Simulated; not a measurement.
# HfTa in the B2 ordering: electron–phonon coupling and resistivity

Question: is the lattice of HfTa in the B2 ordering stable, and if so, what are its coupling constant and resistivity?

Method: DFT PBEsol, scalar-relativistic, plane waves, PAW, in the first sound run; inputs show where later runs differ.

The structure was built from a prototype and need not be the compound's stable phase.

### 1. The starting structure

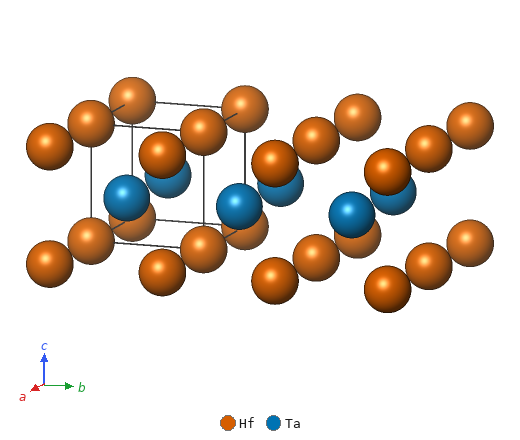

The cell as given, slightly off an axis (hafnium orange, tantalum blue). 2×3×1 cells are drawn. Some periodic images of atoms are drawn too.

Coordinates:

```cif
data_structure
_symmetry_space_group_name_H-M 'P 1'
_symmetry_Int_Tables_number 1
_cell_length_a 3.4364
_cell_length_b 3.4364
_cell_length_c 3.4364
_cell_angle_alpha 90.000
_cell_angle_beta 90.000
_cell_angle_gamma 90.000
_cell_volume 40.58
loop_
_atom_site_label
_atom_site_type_symbol
_atom_site_fract_x
_atom_site_fract_y
_atom_site_fract_z
_atom_site_occupancy
Hf1 Hf 0.00000 0.00000 0.00000 1
Ta2 Ta 0.50000 0.50000 0.50000 1
```

### 2. Relaxation

The structure is brought to rest under this functional.

Input file input.yaml:

```yaml
crystal:
  lattice:
    - [3.43638, 0.0, 0.0]
    - [0.0, 3.43638, 0.0]
    - [0.0, 0.0, 3.43638]
  atoms:
    - { symbol: Hf, position: [0.0, 0.0, 0.0] }
    - { symbol: Ta, position: [0.5, 0.5, 0.5] }
kpoints:
  mp_grid: { grid: [8, 8, 8] }
hamiltonian:
  xc: pbesol
scf:
  occupations: { method: gaussian, width: 0.1 }
output:
  forces: true
  stress: true
  eigenvalues: true
  write_density: true
  write_potential: true
  elf: true
  volumetric_format: npy
relax:
  adjacent_minimum: "off"
  f_tol: 0.005
  max_steps: 80
  cell: { stress_tol: 0.05 }
```

Launch:

```bash
$ dft run input.yaml --threads 4 --pin off --max-ram 8192MiB --backend cpu --events-out ev --progress --plain --runs-dir out
```

Numbers of over 12 decimals in the logs are rounded to 6 here.

The log of the run:

```text
Engine: dft, x86_64-unknown-linux-gnu
Pseudopotentials: kind: paw
Pseudopotential: Hf, paw, valence charge 26, recommended cutoff 420 eV (normal), Hf.paw
Pseudopotential: Ta, paw, valence charge 13, recommended cutoff 420 eV (normal), Ta.paw
Functional definition: PBEsol
  exchange = pbesol_x
  correlation = pbesol_c
Crystal: 2 atoms, lattice volume = 40.579 Å³
Basis set: ecut = 420 eV, 751 PW (Γ), exchange–correlation on 48×48×48 points (8 copies of the dense FFT grid, shifted against one another)
Bands: 24, of which v1, the nominal top of the filled ones, is band 20 counted from 1 (19 counted from 0)
Symmetry: 48 space group operations
Space group: Pm-3m (ITA 221), of the structure as read, at distance tolerance 3.4e-5 Å
k-points: 35 of 512
Non-local potential: Hf, projectors of the file, l = 0: 3, l = 1: 2, l = 2: 2, l = 3: 3
Non-local potential: Ta, projectors of the file, l = 0: 3, l = 1: 2, l = 2: 2, l = 3: 1
PAW form: soft (Blöchl's): semilocal exchange-correlation on the pseudo side does not see the compensation charge
PAW frozen core: Hf, regenerated for the run's functional, and the local potential with it (the file was generated under x = pbe(κ = 0.804, μ = 0.219515), c = pbe(β = 0.066725))
PAW frozen core: Ta, regenerated for the run's functional, and the local potential with it (the file was generated under x = pbe(κ = 0.804, μ = 0.219515), c = pbe(β = 0.066725))
PAW one-centre angular grid: Hf, 590 points (default); XC on 64 Gauss nodes
PAW one-centre angular grid: Ta, 590 points (default); XC on 64 Gauss nodes
Initial density: superposition of atomic densities (neutral atoms: chi_scale 0, normalization atom), corrected by the library's trained network
Initial wavefunctions: pseudopotential atomic-orbital guess
Functional: x = pbesol(κ = 0.804, μ = 0.123457), c = pbesol(β = 0.046)
SCF iter   1: F=—  HF=-25404.105814 eV  |F-HF|=—  |Δ(HF+E_count)|=         —  Δρ=4.47e-3  dr2=1.54e-2  ethr=1.77e-3  ⟨swp⟩=5.0  Hψ=3442  notcnv=0
preconditioner: auto → Kerker (q_TF=auto, 2.710 Å⁻¹)  [metal: Δε(μ)=0.019 eV  Ē_g=18.476 eV  σ=0.100 eV  W_gap=0.11  n_scr=18 (ndim 8)  ℏωp=34.5 eV  f_vac=0.000  D(μ)=4.17/eV (n_scr^D=56)]
SCF iter   2: F=—  HF=-25404.103701 eV  |F-HF|=—  |Δ(HF+E_count)|=   2.11e-3  Δρ=1.83e-3  dr2=1.55e-3  ethr=3.94e-5  ⟨swp⟩=1.3  Hψ=1160  notcnv=0
SCF iter   3: F=—  HF=-25404.103592 eV  |F-HF|=—  |Δ(HF+E_count)|=   1.10e-4  Δρ=6.04e-4  dr2=1.10e-4  ethr=3.98e-6  ⟨swp⟩=2.0  Hψ=1199  notcnv=0
SCF iter   4: F=—  HF=-25404.103606 eV  |F-HF|=—  |Δ(HF+E_count)|=   1.38e-5  Δρ=3.83e-4  dr2=3.93e-5  ethr=2.81e-7  ⟨swp⟩=2.0  Hψ=1472  notcnv=0
SCF iter   5: F=—  HF=-25404.103641 eV  |F-HF|=—  |Δ(HF+E_count)|=   3.58e-5  Δρ=1.07e-4  dr2=3.35e-6  ethr=1.01e-7  ⟨swp⟩=2.0  Hψ=1081  notcnv=0
SCF iter   6: F=—  HF=-25404.103641 eV  |F-HF|=—  |Δ(HF+E_count)|=   7.42e-7  Δρ=1.82e-5  dr2=9.95e-8  ethr=2.56e-10  ⟨swp⟩=7.9  Hψ=5962  notcnv=0
SCF iter   7: F=-25404.103641 eV  HF=-25404.103641 eV  |F-HF|=3.35e-9  |Δ(HF+E_count)|=   4.07e-8  Δρ=4.26e-6  dr2=7.67e-9  ethr=2.55e-10  ⟨swp⟩=7.9  Hψ=5075  notcnv=0
SCF 1 converged in 7 iterations: F = -25404.103641 eV  dr2 = 7.67e-9
  greatest PAW one-centre occupation: 1.000 electrons in one spin orbital (limit 2), on the Ta atom at site 1 (counted from 0), in its partial waves of l = 0
relax step   1: F+E_penalty+E_count = -25404.10364058 eV  Δ(F+E_penalty+E_count) = +0.000e0 eV  max|allowed force component| = 1.549e-28 eV/Å  Δτ_max = 0.0000 Å  P = -7.410 GPa  Ω = 40.579 Å³  (7 SCF iters, dr2 threshold 1.00e-7 eV, accepted)
Crystal: 2 atoms, lattice volume = 34.929 Å³
Basis set: ecut = 420 eV, 691 PW (Γ), exchange–correlation on 48×48×48 points (8 copies of the dense FFT grid, shifted against one another)
Initial density: handed on by an earlier stage of this run
Initial wavefunctions: those handed on with the density
iter 1 solved again at ethr=1.14e-5 eV; its pass at ethr=3.10e-3 eV (dr2=4.46e-3 eV) is discarded
SCF iter   1: F=—  HF=-25403.975323 eV  |F-HF|=—  |Δ(HF+E_count)|=         —  Δρ=4.25e-3  dr2=4.86e-3  ethr=1.14e-5  ⟨swp⟩=2.3  Hψ=4932  notcnv=0
preconditioner: auto → Kerker (q_TF=auto, 2.779 Å⁻¹)  [metal: Δε(μ)=0.090 eV  Ē_g=18.581 eV  σ=0.100 eV  W_gap=0.42  n_scr=18 (ndim 8)  ℏωp=37.2 eV  f_vac=0.000  D(μ)=3.22/eV (n_scr^D=32)]
SCF iter   2: F=—  HF=-25403.975340 eV  |F-HF|=—  |Δ(HF+E_count)|=   1.70e-5  Δρ=1.94e-3  dr2=1.41e-3  ethr=1.14e-5  ⟨swp⟩=2.0  Hψ=1411  notcnv=0
SCF iter   3: F=—  HF=-25403.975758 eV  |F-HF|=—  |Δ(HF+E_count)|=   4.18e-4  Δρ=7.14e-4  dr2=9.24e-5  ethr=3.62e-6  ⟨swp⟩=2.0  Hψ=1469  notcnv=0
SCF iter   4: F=—  HF=-25403.975688 eV  |F-HF|=—  |Δ(HF+E_count)|=   7.01e-5  Δρ=4.10e-4  dr2=4.53e-5  ethr=2.37e-7  ⟨swp⟩=2.1  Hψ=1485  notcnv=0
SCF iter   5: F=—  HF=-25403.975653 eV  |F-HF|=—  |Δ(HF+E_count)|=   3.50e-5  Δρ=4.81e-5  dr2=8.25e-7  ethr=1.16e-7  ⟨swp⟩=2.0  Hψ=1352  notcnv=0
SCF iter   6: F=—  HF=-25403.975654 eV  |F-HF|=—  |Δ(HF+E_count)|=   1.08e-6  Δρ=2.52e-5  dr2=1.35e-7  ethr=5.13e-10  ⟨swp⟩=9.5  Hψ=7166  notcnv=0
SCF iter   7: F=-25403.975654 eV  HF=-25403.975654 eV  |F-HF|=6.00e-10  |Δ(HF+E_count)|=   6.89e-8  Δρ=3.49e-6  dr2=3.92e-9  ethr=3.47e-10  ⟨swp⟩=8.3  Hψ=5225  notcnv=0
SCF 2 converged in 7 iterations: F = -25403.975654 eV  dr2 = 3.92e-9
relax step   2: F+E_penalty+E_count = -25403.97565420 eV  Δ(F+E_penalty+E_count) = +1.280e-1 eV  max|allowed force component| = 2.695e-30 eV/Å  Δτ_max = 0.0000 Å  P = +17.659 GPa  Ω = 34.929 Å³  energy of the carried Pulay correction = +1.625e-3 eV  (7 SCF iters, dr2 threshold 2.00e-7 eV, rejected (line search))
Crystal: 2 atoms, lattice volume = 38.728 Å³
Basis set: ecut = 420 eV, 739 PW (Γ), exchange–correlation on 48×48×48 points (8 copies of the dense FFT grid, shifted against one another)
iter 1 solved again at ethr=6.87e-6 eV; its pass at ethr=3.10e-3 eV (dr2=2.68e-3 eV) is discarded
SCF iter   1: F=—  HF=-25404.154674 eV  |F-HF|=—  |Δ(HF+E_count)|=         —  Δρ=2.99e-3  dr2=2.94e-3  ethr=6.87e-6  ⟨swp⟩=2.1  Hψ=5233  notcnv=0
preconditioner: auto → Kerker (q_TF=auto, 2.731 Å⁻¹)  [metal: Δε(μ)=0.062 eV  Ē_g=18.499 eV  σ=0.100 eV  W_gap=0.34  n_scr=18 (ndim 8)  ℏωp=35.3 eV  f_vac=0.000  D(μ)=3.07/eV (n_scr^D=32)]
SCF iter   2: F=—  HF=-25404.154617 eV  |F-HF|=—  |Δ(HF+E_count)|=   5.67e-5  Δρ=1.35e-3  dr2=7.59e-4  ethr=6.87e-6  ⟨swp⟩=2.0  Hψ=1427  notcnv=0
SCF iter   3: F=—  HF=-25404.154843 eV  |F-HF|=—  |Δ(HF+E_count)|=   2.26e-4  Δρ=5.12e-4  dr2=5.34e-5  ethr=1.95e-6  ⟨swp⟩=2.0  Hψ=1467  notcnv=0
SCF iter   4: F=—  HF=-25404.154810 eV  |F-HF|=—  |Δ(HF+E_count)|=   3.24e-5  Δρ=2.90e-4  dr2=2.49e-5  ethr=1.37e-7  ⟨swp⟩=2.0  Hψ=1472  notcnv=0
SCF iter   5: F=—  HF=-25404.154813 eV  |F-HF|=—  |Δ(HF+E_count)|=   2.68e-6  Δρ=4.19e-5  dr2=6.98e-7  ethr=6.40e-8  ⟨swp⟩=2.5  Hψ=1264  notcnv=0
SCF iter   6: F=—  HF=-25404.154817 eV  |F-HF|=—  |Δ(HF+E_count)|=   3.78e-6  Δρ=1.86e-5  dr2=9.11e-8  ethr=1.79e-9  ⟨swp⟩=2.0  Hψ=1485  notcnv=0
SCF iter   7: F=—  HF=-25404.154817 eV  |F-HF|=—  |Δ(HF+E_count)|=   2.94e-8  Δρ=2.79e-6  dr2=2.94e-9  ethr=2.34e-10  ⟨swp⟩=2.0  Hψ=1485  notcnv=0
SCF iter   8: F=—  HF=-25404.154817 eV  |F-HF|=—  |Δ(HF+E_count)|=   1.22e-9  Δρ=5.14e-7  dr2=5.87e-11  ethr=7.54e-12  ⟨swp⟩=2.1  Hψ=1461  notcnv=0
SCF iter   9: F=-25404.154817 eV  HF=-25404.154817 eV  |F-HF|=0.00e0  |Δ(HF+E_count)|=  7.28e-12  Δρ=8.55e-8  dr2=2.44e-12  ethr=1.00e-12  ⟨swp⟩=5.1  Hψ=3703  notcnv=0
SCF 3 converged in 9 iterations: F = -25404.154817 eV  dr2 = 2.44e-12
relax step   3: F+E_penalty+E_count = -25404.15481690 eV  Δ(F+E_penalty+E_count) = -5.118e-2 eV  max|allowed force component| = 7.757e-30 eV/Å  Δτ_max = 0.0000 Å  P = -1.088 GPa  Ω = 38.728 Å³  energy of the carried Pulay correction = +5.069e-4 eV  (9 SCF iters, accepted)
[...]
relax step   4: F+E_penalty+E_count = -25404.15583359 eV  Δ(F+E_penalty+E_count) = -1.017e-3 eV  max|allowed force component| = 4.207e-30 eV/Å  Δτ_max = 0.0000 Å  P = +0.106 GPa  Ω = 38.426 Å³  energy of the carried Pulay correction = +5.918e-4 eV  (4 SCF iters, dr2 threshold 2.00e-7 eV, accepted)
[...]
relax step   5: F+E_penalty+E_count = -25404.15583502 eV  Δ(F+E_penalty+E_count) = -1.429e-6 eV  max|allowed force component| = 5.785e-30 eV/Å  Δτ_max = 0.0000 Å  P = +0.001 GPa  Ω = 38.452 Å³  energy of the carried Pulay correction = +5.844e-4 eV  (3 SCF iters, dr2 threshold 2.81e-8 eV, accepted)
Initial wavefunctions: pseudopotential atomic-orbital guess (no wavefunctions were taken with the density)
iter 1 solved again at ethr=4.45e-9 eV; its pass at ethr=3.10e-3 eV (dr2=1.73e-6 eV) is discarded
SCF iter   1: F=—  HF=-25404.155272 eV  |F-HF|=—  |Δ(HF+E_count)|=         —  Δρ=6.81e-5  dr2=2.04e-7  ethr=4.45e-9  ⟨swp⟩=3.9  Hψ=5865  notcnv=0
preconditioner: auto → Kerker (q_TF=auto, 2.735 Å⁻¹)  [metal: Δε(μ)=0.068 eV  Ē_g=18.470 eV  σ=0.100 eV  W_gap=0.37  n_scr=18 (ndim 8)  ℏωp=35.4 eV  f_vac=0.000  D(μ)=3.01/eV (n_scr^D=32)]
SCF iter   2: F=—  HF=-25404.155296 eV  |F-HF|=—  |Δ(HF+E_count)|=   2.47e-5  Δρ=4.52e-5  dr2=3.72e-7  ethr=5.22e-10  ⟨swp⟩=2.9  Hψ=1638  notcnv=0
SCF iter   3: F=—  HF=-25404.155296 eV  |F-HF|=—  |Δ(HF+E_count)|=   8.09e-8  Δρ=2.57e-5  dr2=6.70e-8  ethr=5.22e-10  ⟨swp⟩=2.0  Hψ=1332  notcnv=0
SCF iter   4: F=—  HF=-25404.155296 eV  |F-HF|=—  |Δ(HF+E_count)|=   5.40e-9  Δρ=4.02e-6  dr2=2.10e-9  ethr=1.72e-10  ⟨swp⟩=3.0  Hψ=1359  notcnv=0
SCF iter   5: F=—  HF=-25404.155296 eV  |F-HF|=—  |Δ(HF+E_count)|=  3.35e-10  Δρ=7.26e-7  dr2=8.60e-11  ethr=5.38e-12  ⟨swp⟩=2.0  Hψ=1485  notcnv=0
SCF iter   6: F=-25404.155296 eV  HF=-25404.155296 eV  |F-HF|=3.64e-12  |Δ(HF+E_count)|=  1.09e-11  Δρ=1.59e-7  dr2=4.91e-12  ethr=1.00e-12  ⟨swp⟩=5.9  Hψ=3949  notcnv=0
SCF 6 converged in 6 iterations: F = -25404.155296 eV  dr2 = 4.91e-12
relax step   6: F+E_penalty+E_count = -25404.15529631 eV  Δ(F+E_penalty+E_count) = +5.387e-4 eV  max|allowed force component| = 9.466e-30 eV/Å  Δτ_max = 0.0000 Å  P = -0.007 GPa  Ω = 38.452 Å³  stress off target by 6.73e-3 GPa  SCF on the basis re-selected at this cell (its energy is not comparable with the rows above)  (6 SCF iters)
basis re-selected at this cell: Δ(F+E_penalty+E_count) = +5.387e-4 eV, ΔP = -0.008 GPa vs the last step (what re-selecting the basis moved, of the pressure what is left beyond the Pulay correction that the steps carried, after the strain that the cell walked since its last selection, with what the two solves' SCF thresholds leave and, on support functions, any second-order correction that the steps lacked; it is no m [...]
SCF converged after 6 iterations
Free energy (F): -25404.155296 eV
Harris-Foulkes:  -25404.155296 eV  (|F-HF|=3.64e-12)
Internal energy: -25404.140242 eV  (E = F + TS)
E sigma→0 (E₀):  -25404.147769 eV
Entropy (-TS):   -0.015055 eV (-7.527 meV/atom)
Fermi energy:    19.987277 eV
--- Per-component energies (eV) ---
  E_band       = -25.669669
  E_kinetic    = 794.103343
  E_local      = -5794.437465  (includes V_loc(G=0)·N_el)
  E_nonlocal   = -1220.486207
  E_hartree    = 2682.113078
  E_xc         = -515.637635
  E_vxc        = -471.020262  (∫ρ·V_xc dr)
  E_paw        = -15080.694460  (= ΣΔE_a)
  E_vpaw       = 1301.944671  (= ΣTr[D̂ρ^β])
  E_aug_tail   = 0.000157  (compensation charges beyond the density's cutoff)
  E_ewald      = -6270.565791
  E_core_change = 1.464738  (= ΣΔE_core)
  E_smearing   = -0.015055  (= −TS)
  E_closure    = 0.000000  (closes the sum)
  Σ components = -25404.155296   (vs F -25404.155296, Δ=0.00e0)
--- Forces (eV/Å), atoms counted from 1 ---
  atom   1  Hf     0.00000000     0.00000000     0.00000000
  atom   2  Ta    -0.00000000     0.00000000     0.00000000
  max |Σ_I F_I| component: 1.68e-29 eV/Å
--- Stress (GPa, compression-positive) ---
       -0.006725      -0.000000       0.000000
       -0.000000      -0.006725       0.000000
        0.000000       0.000000      -0.006725
  P = ⅓ Tr σ = -0.0067 GPa (-0.067 kbar)
--- Band table (eV; the first three rows and the last of 35) ---
  k-point 0: bands = [... 16 lower, 16.6336, 16.6336, 21.0914, 21.0914, 21.0914, 24.3599, 24.3599, 27.2913]
  k-point 1: bands = [... 16 lower, 16.8148, 16.8763, 21.0352, 21.0352, 21.2458, 23.7836, 24.5500, 25.5934]
  k-point 2: bands = [... 16 lower, 17.3499, 17.3865, 20.9556, 20.9556, 21.6932, 22.4560, 23.8871, 23.8871]
  k-point 34: bands = [... 16 lower, 18.9460, 18.9460, 19.2483, 19.2483, 19.2483, 24.5613, 24.5613, 26.1712]
--- Relaxed structure (5 steps of the walk, 4 accepted, 1 SCFs on fresh bases) ---
  F+E_penalty+E_count = -25404.15529631 eV   max|allowed force component| = 9.466e-30 eV/Å   (the final SCF, on the basis selected at the relaxed cell)
  cell:  # Å, volume = 38.4522 Å³
    - [3.375258, 0, 0]
    - [0, 3.375258, 0.0]
    - [0, 0.0, 3.375258]
  atoms:
    - { symbol: Hf, position: [0, 0, 0] }
    - { symbol: Ta, position: [0.5, 0.5, 0.5] }
```

Wall time 3.3 s (4 threads of Intel Xeon Platinum 8375C at 2.90GHz (Ice Lake), shared host); peak memory 0.44 GiB; 11 s of CPU time.

Relaxation path:

```csv
step,energy less that of the first step (eV),largest force component (eV/Å),pressure (GPa),volume (Å³)
1,0.0000,0.0000,-7.41,40.58
2,0.1280,0.0000,17.66,34.93
3,-0.0512,0.0000,-1.09,38.73
4,-0.0522,0.0000,0.11,38.43
5,-0.0522,0.0000,0.00,38.45
6*,-0.0517,0.0000,-0.01,38.45
```

Relaxation steps marked * repeat the geometry before them on a plane-wave basis chosen anew for their cell, so energy and pressure can jump there. Relaxation step 2 was tried and not accepted.

The run keeps the 48 symmetry operations that it works with, so distortions that break them were not tested.

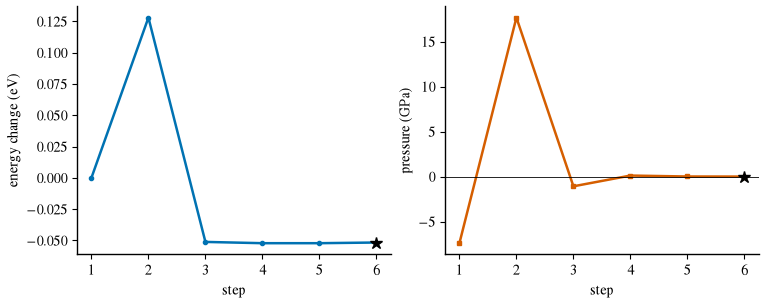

Energy and pressure along the relaxation. Stars mark steps on a basis chosen anew.

```csv
"conventional cell, symmetrised",before,after,change
a (Å),3.436,3.375,-1.8 %
b (Å),3.436,3.375,-1.8 %
c (Å),3.436,3.375,-1.8 %
volume (Å³/atom),20.29,19.23,-5.2 %
```

The relaxed structure:

```xyz
2
Lattice="3.3753 0.0000 0.0000 0.0000 3.3753 0.0000 0.0000 0.0000 3.3753" Properties=species:S:1:pos:R:3 pbc="T T T"
Hf    0.0000    0.0000    0.0000
Ta    1.6876    1.6876    1.6876
```

Numbers from this step:

```
pressure          : -0.006725 GPa
volume per atom   : 19.23 Å³
metallic on mesh  : yes
gap on the k-mesh : 0 eV
```

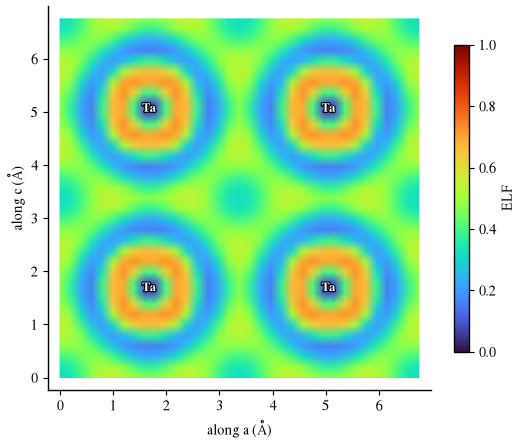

ELF in the ac plane at fractional y = 0.500, with atoms of Ta within 0.2 Å of it. It is the smooth field of the valence electrons, not physical close to the nuclei.

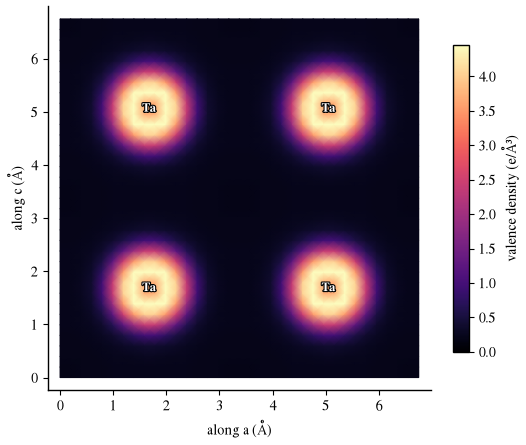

Valence density in the ac plane at fractional y = 0.500, with atoms of Ta within 0.2 Å of it. It is the smooth field of the valence electrons, not physical close to the nuclei.

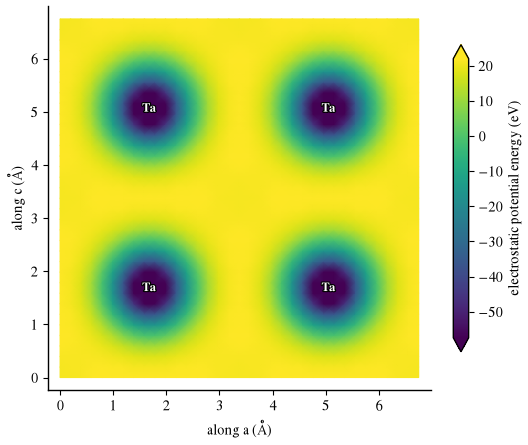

Electrostatic potential energy in the ac plane at fractional y = 0.500, with atoms of Ta within 0.2 Å of it. With pseudopotentials it is smooth inside the atoms' cores, unlike the true potential.

The largest force is now zero by symmetry and the largest stress component 0.0067 GPa, small enough for phonons.

[end of part 1 of 4]

[Logs are printed without paths, hosts, clocks, repeated set-up lines and the standing remarks that a program may print on its own settings, such as how far it seeks lower states.]

[Hosts, paths, dates, database ids (printed as entryN), source tags and the programs' standing remarks are cut or masked in the printed files.]
